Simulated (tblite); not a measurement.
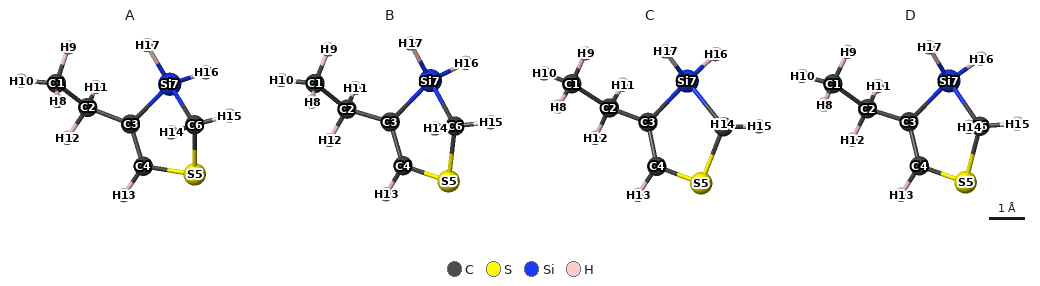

4 geometries from one relaxation of C₅H₁₀SSi, in shuffled order. Style: ball-and-stick. Shown at a tilt.

Level of theory: GFN2-xTB geometry optimisation, gas phase in tblite 0.8.0. 

> Put them in the order of the run, from the start to the converged end.

A, B, D, C. They are steps 0, 23, 38, 79, at +15.9 kcal/mol, +2.23 kcal/mol, +0.69 kcal/mol relative to the last. The largest moves after the best rigid fit, 0.94 Å, are those of H14 and H15. By element the largest moves are H 0.94 Å, S 0.66 Å, C 0.38 Å, Si 0.20 Å. Some distances before and after: S5–Si7 2.733 → 3.041 Å, C6–Si7 1.864 → 1.914 Å, C3–C4 1.289 → 1.337 Å, C3–Si7 1.833 → 1.873 Å. Among the angles between lasting bonds that change: S5–C6–Si7 96.0° → 108.9°, S5–C4–H13 122.5° → 113.0°, C3–C4–S5 113.6° → 122.3°. Groups turn about C6–Si7 by about 40°, S5–C6 by about 40°, C3–Si7 by about 30°. The energy falls by 15.9 kcal/mol in 79 geometry steps.

Cost: the GFN2-xTB geometry optimisation behind this (17 atoms in its input) needed 0.98 s (wall time) on one thread of Arm Neoverse N1, with a peak memory of 0.18 GiB. The host was shared with other jobs, which can slow a run.
